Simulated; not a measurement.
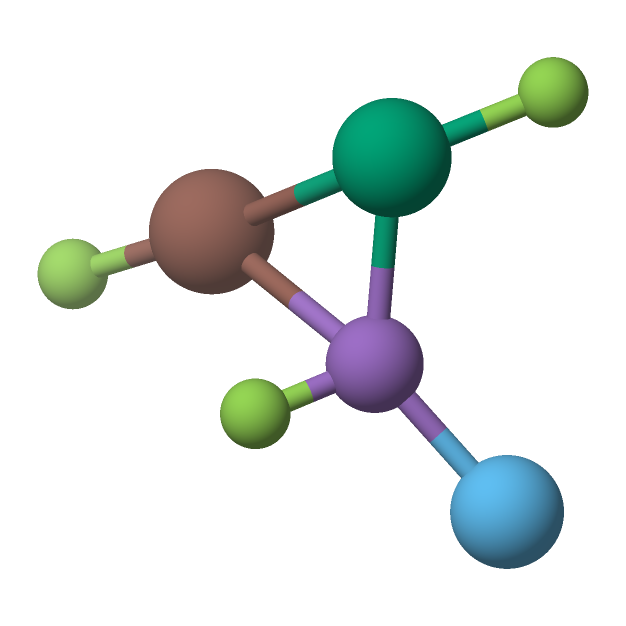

Rendered structure (ball-and-stick style). Colours: chlorine blue, carbon purple, aluminium brown, silicon teal, hydrogen green.

Charge +1, singlet. The geometry was computed by an optimisation with PBE0-D4/def2-TZVP. No frequency run is at hand to confirm it as a minimum.

Q: Which formula does it have?

A: CH3AlClSi(+), 7 atoms: 1 carbon, 3 hydrogen, 1 aluminium, 1 chlorine and 1 silicon.

Q: How many atoms are distinct by symmetry?

A: 7: 1 Cl, 1 C, 1 Al, 1 Si, 1 H, 1 H, 1 H.

Time and hardware: the PBE0-D4/def2-TZVP run behind this (7 atoms in its input) took 31 s of wall time on 2 threads of Arm Neoverse V2. The host was shared, and the program was a development build.
